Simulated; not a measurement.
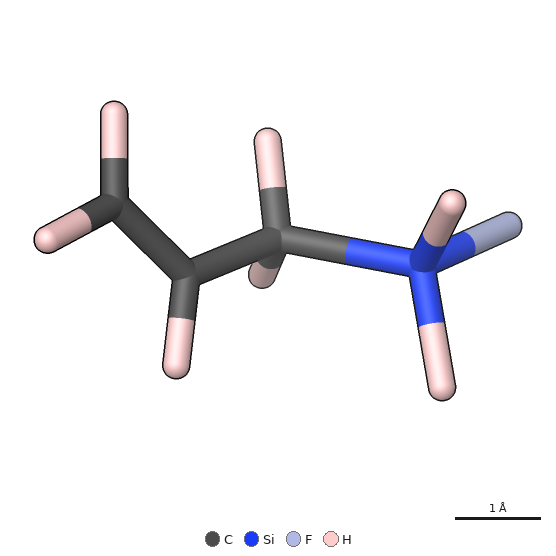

The picture shows the input geometry.

The calculation was set up as follows.

```yaml
crystal:
  periodic: [false, false, false]
  atoms:
    - {symbol: C, position_ang: [0.378700, 1.945300, 0.677500]}
    - {symbol: C, position_ang: [0.215300, 1.049000, -0.284600]}
    - {symbol: C, position_ang: [0.561200, -0.393300, -0.100700]}
    - {symbol: Si, position_ang: [-0.730100, -1.617100, -0.285800]}
    - {symbol: F, position_ang: [-0.193400, -3.111200, -0.135600]}
    - {symbol: H, position_ang: [0.059300, 3.038000, 0.460100]}
    - {symbol: H, position_ang: [0.722000, 1.761400, 1.666000]}
    - {symbol: H, position_ang: [-0.098200, 1.364900, -1.277000]}
    - {symbol: H, position_ang: [1.045600, -0.522400, 0.945900]}
    - {symbol: H, position_ang: [1.377500, -0.639600, -0.792300]}
    - {symbol: H, position_ang: [-1.429400, -1.513700, -1.610100]}
    - {symbol: H, position_ang: [-1.831500, -1.416500, 0.770500]}
basis:
  gaussian: {orbitals: def2-SVP}
hamiltonian: {xc: pbe, dispersion: d4}
relax: {f_tol: 0.03, max_steps: 200}
```

Command:

```sh
dft run in.yaml --threads 2 --pin off --events-out ev --progress --plain --max-ram 22528MiB --backend cpu
```

What the program printed (its end):

```
mean field -13802.34317187 eV, -507.2267560020 hartree, gradient 1.6e-5 eV, S^2 0.000000; 1 other end points of the search recorded, 0 dependent functions left out
the calculation of the forces begins
reference -13802.34320720 eV, -507.2267573003 hartree; 24, 24 occupied and 85, 85 virtual orbitals, 1224 factors
Total energy: -13802.57734454 eV, -507.2353616890 hartree
Atom 0 at     0.140729     1.893566     0.649906 Å, force    -0.007565     0.009359    -0.022731 eV/Å
Atom 1 at     0.386203     1.003805    -0.331848 Å, force    -0.029343     0.017905    -0.006416 eV/Å
Atom 2 at     0.788031    -0.428203    -0.131104 Å, force     0.018965    -0.017042    -0.019456 eV/Å
Atom 3 at    -0.772496    -1.495088    -0.198798 Å, force    -0.017856     0.003370    -0.000989 eV/Å
Atom 4 at    -0.367475    -3.089054    -0.211722 Å, force     0.000880    -0.000719     0.000517 eV/Å
Atom 5 at    -0.196320     2.916919     0.422824 Å, force     0.007170    -0.012855     0.002335 eV/Å
Atom 6 at     0.276405     1.635006     1.713725 Å, force     0.006034    -0.007061    -0.001945 eV/Å
Atom 7 at     0.222071     1.317760    -1.380193 Å, force     0.013512    -0.004944     0.028725 eV/Å
Atom 8 at     1.274166    -0.587482     0.853998 Å, force     0.002972     0.001989     0.012516 eV/Å
Atom 9 at     1.491413    -0.777919    -0.916769 Å, force    -0.008380     0.009857     0.003231 eV/Å
Atom 10 at    -1.549532    -1.206229    -1.452722 Å, force     0.010231    -0.000538     0.004662 eV/Å
Atom 11 at    -1.616196    -1.238280     1.016602 Å, force     0.003381     0.000679    -0.000449 eV/Å
Dipole moment:     0.071315     0.276611    -0.009858 e Å
```

A run of the calculation behind this (12 atoms in its input) needed 26 s on 2 threads of AMD EPYC 7R13. The host was shared, and the program was a development build.
